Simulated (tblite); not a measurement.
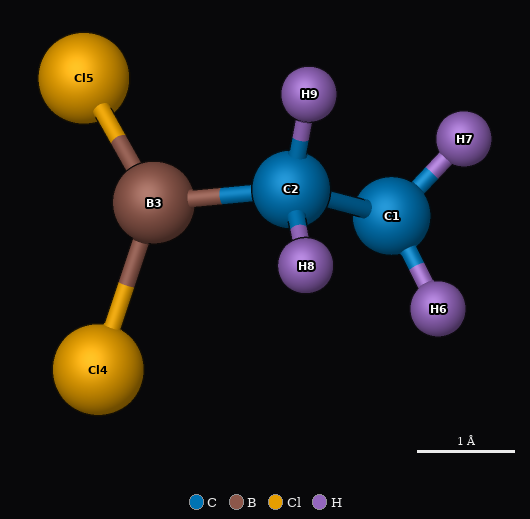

*The input geometry (ball-and-stick view, seen at a tilt; atoms are numbered from 1 in the order of the input).*

**Geometry relaxation of C2H4BCl2**

System: C2H4BCl2, multiplicity 2, SMILES [CH2]CB(Cl)Cl.
Method: GFN2-xTB geometry optimisation, gas phase (tblite 0.8.0).

It belongs to a series of runs on one base structure; here: X = H replaced by BCl2.

**The program's output**
```
step      E/eV     max force
  0    -451.58821    2.727
  1    -451.88612    1.775
  2    -452.20866    1.395
  3    -452.26531    1.192
  4    -452.39600    1.200
  5    -452.42669    0.954
  6    -452.47335    0.261
  7    -452.48030    0.255
  8    -452.48751    0.289
  9    -452.49794    0.451
 10    -452.51014    0.445
 11    -452.51958    0.253
 12    -452.52746    0.256
 13    -452.53801    0.427
 14    -452.55706    0.690
 15    -452.58915    0.900
 16    -452.63860    0.987
 17    -452.68844    1.409
 18    -452.78280    0.979
 19    -452.79384    1.533
 20    -452.88007    1.880
 21    -452.93488    1.070
 22    -452.98512    0.477
 23    -453.01680    0.561
 24    -453.03628    0.299
 25    -453.04500    0.222
 26    -453.04818    0.170
 27    -453.05268    0.161
 28    -453.05453    0.126
 29    -453.05584    0.090
 30    -453.05670    0.100
 31    -453.05774    0.115
 32    -453.05860    0.077
 33    -453.05906    0.044
 34    -453.05921    0.028
 35    -453.05927    0.025
 36    -453.05933    0.027
 37    -453.05940    0.024
 38    -453.05948    0.025
 39    -453.05956    0.025
 40    -453.05964    0.019
 41    -453.05969    0.020
 42    -453.05972    0.017
 43    -453.05974    0.016
 44    -453.05975    0.010
 45    -453.05976    0.005
```

**Trajectory as extended XYZ (Å, eV, eV/Å), 24 of the 46 frames kept, from step=0 to step=45**
```
9
Properties=species:S:1:pos:R:3:forces:R:3 step=0 energy=-451.58821
C     1.0656    0.1428   -0.6420    1.1410  -1.0360   1.7270
C     0.1772   -0.0906    0.5702    0.7770  -0.3900   0.8970
B    -1.3166    0.0710    0.1384   -1.2300   0.4300  -2.3950
Cl   -2.0293   -1.3358   -0.8353    0.4360   1.3550   1.1210
Cl   -2.0924    1.7273   -0.1940    0.7340  -1.7760   0.5890
H     1.5144   -0.8305   -0.9117   -0.5100   0.8350  -0.6940
H     1.8467    0.8932   -0.4593   -0.7610  -0.0060  -0.5970
H     0.3723   -1.1488    0.8990   -0.3350   0.8390  -0.1000
H     0.4756    0.5774    1.4094   -0.2510  -0.2510  -0.5490
9
Properties=species:S:1:pos:R:3:forces:R:3 step=2 energy=-452.20866
C     1.1117    0.0975   -0.5421    0.3020  -0.0590   0.4220
C     0.1958   -0.1030    0.5943   -0.6340   0.2850  -0.2460
B    -1.3533    0.0913    0.0176    1.3890  -0.0630  -0.1070
Cl   -2.0092   -1.2643   -0.7771   -0.3250  -0.1830  -0.0530
Cl   -2.0544    1.6327   -0.1629   -0.0890   0.0910   0.1250
H     1.4943   -0.8026   -0.9572   -0.0070  -0.2810  -0.6940
H     1.8118    0.9012   -0.4918   -0.0910   0.4760  -0.2810
H     0.3537   -1.1188    0.9024   -0.3190  -0.5580   0.4980
H     0.4631    0.5719    1.3915   -0.2260   0.2930   0.3370
9
Properties=species:S:1:pos:R:3:forces:R:3 step=4 energy=-452.39600
C     1.1648    0.0678   -0.4775    0.3400  -0.1060  -0.2570
C     0.1690   -0.1015    0.6027    1.0340  -0.3590   0.4920
B    -1.2590    0.0950   -0.0414   -0.1440   0.0100  -0.1930
Cl   -2.0297   -1.2555   -0.7605   -0.0950  -0.2010  -0.1370
Cl   -2.0474    1.6079   -0.1399    0.0410   0.2350   0.0230
H     1.4806   -0.8053   -1.0308   -0.1890   0.2920  -0.0630
H     1.7877    0.9440   -0.5292   -0.2640  -0.0040  -0.1280
H     0.3137   -1.1375    0.9432   -0.3600   0.1980   0.2660
H     0.4339    0.5910    1.4083   -0.3620  -0.0650  -0.0030
9
Properties=species:S:1:pos:R:3:forces:R:3 step=6 energy=-452.47335
C     1.2157    0.0446   -0.4459   -0.0110   0.0300  -0.0660
C     0.2111   -0.1175    0.6246    0.1790  -0.0870  -0.0950
B    -1.2095    0.0971   -0.0918   -0.1570  -0.0780   0.1240
Cl   -2.0452   -1.2585   -0.7572    0.1360  -0.0410  -0.1280
Cl   -2.0364    1.6034   -0.1238    0.2130   0.1310  -0.0570
H     1.4607   -0.7888   -1.0813   -0.0870   0.1700   0.0080
H     1.7537    0.9684   -0.5620   -0.1710  -0.0720  -0.0990
H     0.2685   -1.1432    0.9897   -0.0300   0.0210   0.2580
H     0.3951    0.6006    1.4226   -0.0730  -0.0750   0.0540
9
Properties=species:S:1:pos:R:3:forces:R:3 step=8 energy=-452.48751
C     1.2232    0.0423   -0.4445   -0.1210   0.0080   0.0600
C     0.2292   -0.1250    0.6259   -0.2860   0.0020   0.0410
B    -1.2072    0.0928   -0.0927   -0.0200  -0.0620   0.1350
Cl   -2.0410   -1.2629   -0.7653    0.1580   0.0390  -0.0920
Cl   -2.0222    1.6117   -0.1245    0.2460   0.0080  -0.0610
H     1.4525   -0.7780   -1.0918   -0.0240  -0.0130  -0.1080
H     1.7383    0.9712   -0.5742   -0.0740   0.0830  -0.1020
H     0.2579   -1.1438    1.0139    0.0910   0.0120   0.1430
H     0.3829    0.5978    1.4281    0.0300  -0.0770  -0.0150
9
Properties=species:S:1:pos:R:3:forces:R:3 step=10 energy=-452.51014
C     1.2214    0.0396   -0.4390   -0.1680  -0.0330   0.0620
C     0.2326   -0.1389    0.6330   -0.3730   0.0190   0.2420
B    -1.2100    0.0793   -0.0784    0.1540   0.0140   0.0080
Cl   -2.0167   -1.2667   -0.7895    0.0650   0.0570  -0.0720
Cl   -1.9728    1.6274   -0.1332    0.1710  -0.0910  -0.0560
H     1.4358   -0.7595   -1.1167   -0.0420  -0.0960  -0.0720
H     1.7043    0.9816   -0.6033   -0.1160   0.0790  -0.0010
H     0.2517   -1.1417    1.0668    0.1870  -0.0190  -0.1000
H     0.3672    0.5849    1.4352    0.1220   0.0690  -0.0130
9
Properties=species:S:1:pos:R:3:forces:R:3 step=12 energy=-452.52746
C     1.2035    0.0375   -0.4342   -0.1790  -0.0190  -0.0260
C     0.2142   -0.1478    0.6483    0.1390   0.0130   0.1660
B    -1.2102    0.0693   -0.0627    0.1660   0.0360  -0.1390
Cl   -1.9913   -1.2654   -0.8136   -0.0310   0.0150  -0.0770
Cl   -1.9240    1.6348   -0.1454    0.0430  -0.0340  -0.0520
H     1.4204   -0.7500   -1.1327   -0.1260  -0.0340   0.0930
H     1.6714    0.9892   -0.6220   -0.2260  -0.0540   0.1070
H     0.2632   -1.1408    1.0974    0.1260  -0.1010  -0.1460
H     0.3664    0.5791    1.4397    0.0880   0.1770   0.0740
9
Properties=species:S:1:pos:R:3:forces:R:3 step=14 energy=-452.55706
C     1.1525    0.0329   -0.4293   -0.1440   0.0900  -0.1750
C     0.1971   -0.1584    0.6904    0.6870  -0.0430  -0.0450
B    -1.1903    0.0586   -0.0547    0.1230  -0.0100  -0.2560
Cl   -1.9565   -1.2603   -0.8576   -0.0390   0.0150  -0.0390
Cl   -1.8471    1.6407   -0.1702   -0.0970   0.0990  -0.0660
H     1.3838   -0.7430   -1.1451   -0.2310   0.0220   0.2920
H     1.5984    0.9960   -0.6363   -0.2750  -0.1370   0.1530
H     0.2975   -1.1510    1.1233   -0.0190  -0.1060  -0.0010
H     0.3781    0.5904    1.4543   -0.0050   0.0690   0.1370
9
Properties=species:S:1:pos:R:3:forces:R:3 step=16 energy=-452.63860
C     0.9969    0.0240   -0.4244   -0.4390   0.3010  -0.2130
C     0.2126   -0.1941    0.8177    0.7950   0.0380  -0.5840
B    -1.0957    0.0296   -0.0694    0.5390   0.0050  -0.3970
Cl   -1.8660   -1.2444   -0.9858    0.0740   0.1040   0.1970
Cl   -1.6366    1.6645   -0.2449   -0.2600   0.1380  -0.0420
H     1.2528   -0.7265   -1.1647   -0.2480  -0.0350   0.5400
H     1.3576    1.0149   -0.6682   -0.1670  -0.1350   0.1340
H     0.3871   -1.1925    1.2033   -0.1820   0.0980   0.2840
H     0.4049    0.6304    1.5113   -0.1120  -0.5150   0.0810
9
Properties=species:S:1:pos:R:3:forces:R:3 step=18 energy=-452.78280
C     0.8564    0.0274   -0.4309   -0.7680   0.1730  -0.1850
C     0.2750   -0.2046    0.8935    0.2270  -0.0720  -0.5270
B    -0.9704    0.0256   -0.1339    0.8010   0.0460  -0.3840
Cl   -1.8295   -1.2247   -1.0500    0.1460   0.0270   0.3330
Cl   -1.5464    1.6712   -0.2936   -0.3080   0.2120   0.0700
H     1.1508   -0.7403   -1.1307    0.0180  -0.0550   0.3710
H     1.1902    1.0179   -0.6525    0.2140   0.2290  -0.2100
H     0.4518   -1.2279    1.2161   -0.2290   0.4140   0.5300
H     0.4357    0.6614    1.5569   -0.1010  -0.9740   0.0030
9
Properties=species:S:1:pos:R:3:forces:R:3 step=20 energy=-452.88007
C     0.8717    0.0415   -0.4539   -0.3850   0.7560  -1.2200
C     0.3491   -0.1965    0.8327   -1.1460  -0.4820   1.4100
B    -0.9054    0.0491   -0.2063    0.2410   0.3850  -0.4940
Cl   -1.8795   -1.2303   -0.9767    0.4090   0.0890   0.2760
Cl   -1.6709    1.6751   -0.2586    0.2560  -0.2900   0.0990
H     1.1774   -0.7595   -1.0870    0.2490  -0.2180  -0.1920
H     1.2646    1.0249   -0.6381    0.1250   0.0110  -0.3430
H     0.3927   -1.2053    1.2091    0.0690  -0.0320   0.2950
H     0.4140    0.6070    1.5535    0.1810  -0.2190   0.1690
9
Properties=species:S:1:pos:R:3:forces:R:3 step=22 energy=-452.98512
C     0.8149    0.0467   -0.4617   -0.4040   0.1860  -0.1710
C     0.3225   -0.2148    0.8803   -0.2780   0.1140  -0.2920
B    -0.8903    0.0466   -0.2140    0.3000   0.2100  -0.2610
Cl   -1.8329   -1.2213   -1.0108    0.1400  -0.0760   0.2090
Cl   -1.5891    1.6759   -0.2794   -0.0990   0.0370   0.1110
H     1.1449   -0.7527   -1.1027    0.1590   0.0000   0.0960
H     1.1952    1.0346   -0.6646    0.1450  -0.0920  -0.1560
H     0.4231   -1.2151    1.2527   -0.0210  -0.1220   0.2640
H     0.4252    0.6061    1.5751    0.0600  -0.2560   0.2010
9
Properties=species:S:1:pos:R:3:forces:R:3 step=23 energy=-453.01680
C     0.7858    0.0578   -0.4792    0.2710   0.0800  -0.3230
C     0.3380   -0.2144    0.8706   -0.3100  -0.0480   0.1640
B    -0.8478    0.0633   -0.2587   -0.4630   0.2360  -0.2110
Cl   -1.8365   -1.2201   -0.9867    0.1800  -0.0750   0.1800
Cl   -1.6183    1.6747   -0.2709    0.0250  -0.0350   0.1170
H     1.1462   -0.7631   -1.0823    0.1470   0.1490   0.0220
H     1.2034    1.0381   -0.6649    0.1110  -0.1880  -0.1740
H     0.4150   -1.2153    1.2593   -0.0190  -0.0360   0.0630
H     0.4277    0.5849    1.5875    0.0580  -0.0820   0.1620
9
Properties=species:S:1:pos:R:3:forces:R:3 step=25 energy=-453.04500
C     0.7985    0.0654   -0.4936   -0.0230  -0.0190   0.0400
C     0.3147   -0.2148    0.8542    0.0040   0.0730   0.0630
B    -0.8613    0.0840   -0.2800    0.0200   0.0700  -0.0490
Cl   -1.8352   -1.2253   -0.9511    0.0740  -0.1620   0.0270
Cl   -1.6486    1.6688   -0.2504    0.0040   0.1210   0.0560
H     1.1754   -0.7598   -1.0812    0.0280   0.1270  -0.0010
H     1.2486    1.0339   -0.6791   -0.0390  -0.2100  -0.0590
H     0.3961   -1.2098    1.2641   -0.0660  -0.0490  -0.1430
H     0.4254    0.5636    1.5918   -0.0020   0.0490   0.0670
9
Properties=species:S:1:pos:R:3:forces:R:3 step=27 energy=-453.05268
C     0.7961    0.0657   -0.4950   -0.0940  -0.0600   0.1160
C     0.3088   -0.2096    0.8552    0.0930   0.0200  -0.0400
B    -0.8597    0.0978   -0.2966    0.0270  -0.0440   0.0480
Cl   -1.8304   -1.2370   -0.9352    0.0850  -0.0710   0.0200
Cl   -1.6612    1.6731   -0.2396    0.0220   0.0890   0.0150
H     1.1859   -0.7534   -1.0782   -0.0120  -0.0080  -0.0190
H     1.2601    1.0194   -0.6855    0.0070   0.0380  -0.0380
H     0.3867   -1.2129    1.2500   -0.1020   0.0260  -0.1130
H     0.4271    0.5628    1.5998   -0.0280   0.0110   0.0100
9
Properties=species:S:1:pos:R:3:forces:R:3 step=29 energy=-453.05584
C     0.7914    0.0637   -0.4915    0.0180   0.0230  -0.0340
C     0.3110   -0.2072    0.8577    0.0060   0.0020  -0.0120
B    -0.8607    0.0990   -0.2956    0.0000  -0.0190   0.0440
Cl   -1.8200   -1.2474   -0.9331    0.0730   0.0020   0.0410
Cl   -1.6568    1.6826   -0.2367    0.0310  -0.0150  -0.0020
H     1.1866   -0.7486   -1.0800   -0.0380  -0.0740   0.0050
H     1.2585    1.0136   -0.6920   -0.0020   0.0900   0.0000
H     0.3783   -1.2137    1.2416   -0.0780  -0.0020  -0.0450
H     0.4254    0.5639    1.6043   -0.0100  -0.0070   0.0030
9
Properties=species:S:1:pos:R:3:forces:R:3 step=31 energy=-453.05774
C     0.7914    0.0645   -0.4920    0.0740   0.0520  -0.0710
C     0.3133   -0.2057    0.8572   -0.0510   0.0100   0.0020
B    -0.8611    0.0978   -0.2900    0.0030   0.0410   0.0030
Cl   -1.8085   -1.2541   -0.9295    0.0360   0.0160   0.0390
Cl   -1.6512    1.6881   -0.2353    0.0250  -0.0690  -0.0100
H     1.1839   -0.7503   -1.0815   -0.0470  -0.0270   0.0300
H     1.2570    1.0169   -0.6966   -0.0280   0.0130   0.0210
H     0.3664   -1.2141    1.2356   -0.0290  -0.0260  -0.0140
H     0.4224    0.5630    1.6069    0.0180  -0.0110  -0.0010
9
Properties=species:S:1:pos:R:3:forces:R:3 step=33 energy=-453.05906
C     0.7944    0.0675   -0.4950    0.0250   0.0110   0.0080
C     0.3126   -0.2033    0.8547   -0.0240   0.0020  -0.0060
B    -0.8586    0.1015   -0.2909    0.0130   0.0300  -0.0040
Cl   -1.7991   -1.2577   -0.9194   -0.0030  -0.0070   0.0090
Cl   -1.6514    1.6862   -0.2328    0.0000  -0.0240  -0.0200
H     1.1808   -0.7549   -1.0791   -0.0290   0.0290   0.0160
H     1.2586    1.0210   -0.6981   -0.0120  -0.0220   0.0100
H     0.3541   -1.2153    1.2264    0.0030  -0.0020  -0.0020
H     0.4221    0.5610    1.6090    0.0270  -0.0180  -0.0120
9
Properties=species:S:1:pos:R:3:forces:R:3 step=35 energy=-453.05927
C     0.7953    0.0683   -0.4948   -0.0060  -0.0010   0.0210
C     0.3113   -0.2029    0.8540    0.0010  -0.0060   0.0000
B    -0.8574    0.1038   -0.2927    0.0030  -0.0020   0.0040
Cl   -1.7989   -1.2576   -0.9168   -0.0020  -0.0110   0.0010
Cl   -1.6529    1.6840   -0.2332   -0.0090   0.0110  -0.0210
H     1.1795   -0.7549   -1.0774   -0.0110   0.0120  -0.0070
H     1.2593    1.0208   -0.6971    0.0090   0.0060   0.0020
H     0.3532   -1.2155    1.2241   -0.0030   0.0010   0.0010
H     0.4241    0.5601    1.6087    0.0180  -0.0110  -0.0020
9
Properties=species:S:1:pos:R:3:forces:R:3 step=37 energy=-453.05940
C     0.7951    0.0689   -0.4935   -0.0060   0.0010  -0.0050
C     0.3102   -0.2032    0.8540    0.0120  -0.0050   0.0120
B    -0.8574    0.1045   -0.2918   -0.0150  -0.0110  -0.0010
Cl   -1.7982   -1.2589   -0.9162    0.0040   0.0000   0.0050
Cl   -1.6533    1.6842   -0.2359   -0.0100   0.0120  -0.0180
H     1.1775   -0.7535   -1.0771    0.0010  -0.0070  -0.0200
H     1.2596    1.0208   -0.6963    0.0120   0.0170   0.0050
H     0.3531   -1.2158    1.2232   -0.0070  -0.0090   0.0050
H     0.4269    0.5588    1.6084    0.0090   0.0030   0.0170
9
Properties=species:S:1:pos:R:3:forces:R:3 step=39 energy=-453.05956
C     0.7947    0.0702   -0.4922    0.0030   0.0000  -0.0240
C     0.3099   -0.2037    0.8547    0.0130   0.0040   0.0090
B    -0.8583    0.1047   -0.2899   -0.0170   0.0010  -0.0050
Cl   -1.7962   -1.2612   -0.9149    0.0050   0.0120   0.0090
Cl   -1.6540    1.6859   -0.2413   -0.0040  -0.0070  -0.0120
H     1.1741   -0.7519   -1.0783    0.0070  -0.0060  -0.0200
H     1.2605    1.0221   -0.6950   -0.0010  -0.0010   0.0130
H     0.3513   -1.2169    1.2223   -0.0040  -0.0100   0.0050
H     0.4314    0.5568    1.6095   -0.0010   0.0070   0.0240
9
Properties=species:S:1:pos:R:3:forces:R:3 step=41 energy=-453.05969
C     0.7944    0.0710   -0.4924    0.0000  -0.0050  -0.0080
C     0.3109   -0.2039    0.8554    0.0020   0.0060  -0.0040
B    -0.8590    0.1054   -0.2898    0.0050   0.0100   0.0060
Cl   -1.7950   -1.2621   -0.9127    0.0000   0.0080   0.0070
Cl   -1.6559    1.6864   -0.2460    0.0020  -0.0130  -0.0060
H     1.1722   -0.7511   -1.0802    0.0060   0.0070  -0.0100
H     1.2617    1.0231   -0.6931   -0.0090  -0.0150   0.0100
H     0.3495   -1.2182    1.2218    0.0000   0.0060  -0.0020
H     0.4348    0.5554    1.6118   -0.0070  -0.0030   0.0070
9
Properties=species:S:1:pos:R:3:forces:R:3 step=43 energy=-453.05974
C     0.7944    0.0708   -0.4928   -0.0050  -0.0040   0.0050
C     0.3117   -0.2038    0.8555   -0.0050   0.0000  -0.0030
B    -0.8587    0.1062   -0.2902    0.0120   0.0010   0.0100
Cl   -1.7952   -1.2615   -0.9112   -0.0020   0.0000   0.0040
Cl   -1.6570    1.6855   -0.2478    0.0020   0.0000  -0.0030
H     1.1722   -0.7506   -1.0818    0.0040   0.0060  -0.0040
H     1.2619    1.0228   -0.6917   -0.0030  -0.0040   0.0020
H     0.3489   -1.2182    1.2218    0.0000   0.0080  -0.0040
H     0.4354    0.5547    1.6131   -0.0040  -0.0060  -0.0060
9
Properties=species:S:1:pos:R:3:forces:R:3 step=45 energy=-453.05976
C     0.7945    0.0706   -0.4928   -0.0020   0.0010   0.0010
C     0.3115   -0.2037    0.8554   -0.0020  -0.0030   0.0010
B    -0.8584    0.1065   -0.2894    0.0020  -0.0040   0.0010
Cl   -1.7951   -1.2615   -0.9104   -0.0010   0.0000   0.0040
Cl   -1.6571    1.6853   -0.2488    0.0020   0.0040  -0.0020
H     1.1724   -0.7499   -1.0829    0.0030   0.0010   0.0000
H     1.2618    1.0225   -0.6912    0.0000   0.0040   0.0000
H     0.3484   -1.2179    1.2216    0.0000  -0.0020  -0.0010
H     0.4354    0.5542    1.6134   -0.0020   0.0000  -0.0040
```

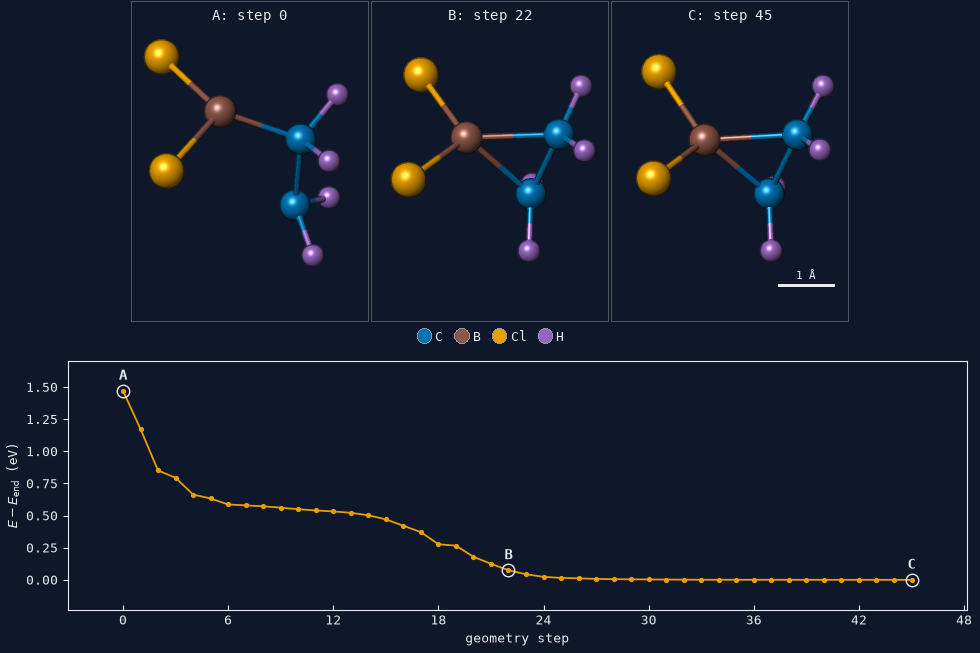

*Frames of the relaxation (ball-and-stick view, seen at a tilt) above the curves, on which the letters mark them (steps are counted from 0).*

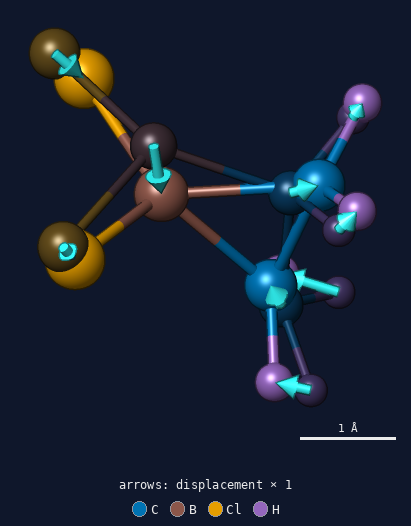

*Start (faint) and end (solid) with the displacements as teal arrows, at true length (ball-and-stick view, seen at a tilt). The two geometries are laid on each other by the best rigid fit.*

Over 45 geometry steps the energy falls by 1.472 eV. The largest force component goes from 2.4 to 0.004 eV/Å. The largest move after the best rigid fit is that of H7, 0.65 Å. By element the largest moves are H 0.65 Å, B 0.63 Å, Cl 0.43 Å, C 0.34 Å. Among the contacts that change: C1–B3 2.508 → 1.666 Å, C2–B3 1.563 → 1.666 Å, B3–Cl5 1.859 → 1.770 Å, B3–Cl4 1.853 → 1.770 Å. New bonds form: C1–B3 (2.51 → 1.67 Å). Among the angles that change: C1–C2–B3 108.8° → 64.0°, C1–C2–H8 106.0° → 118.6°, C2–C1–H6 107.3° → 118.6°. (Atoms are counted from 1 in the order of the input.)

The run was set up as follows.

**The input**
```
{"job": {"kind": "relax", "xc": "GFN2-xTB", "basis": "xTB"}, "charge": 0, "multiplicity": 2}
C      1.065600     0.142800    -0.642000
C      0.177200    -0.090600     0.570200
B     -1.316600     0.071000     0.138400
Cl    -2.029300    -1.335800    -0.835300
Cl    -2.092400     1.727300    -0.194000
H      1.514400    -0.830500    -0.911700
H      1.846700     0.893200    -0.459300
H      0.372300    -1.148800     0.899000
H      0.475600     0.577400     1.409400
```

The first line tells a small driver script what to run in tblite; the rest is the geometry in Å.

Command:
```bash
OMP_NUM_THREADS=1 python <driver script> task.json out
```

**Key numbers**

- outcome: converged
- total energy: −453.0598 eV
- hardware: 1 CPU thread, shared host
- peak memory: 0.18 GiB

Timing: the GFN2-xTB geometry optimisation behind this (9 atoms in its input) took 0.22 s of wall time on one thread of Arm Neoverse V1. The machine was shared with other jobs, which can slow a run.
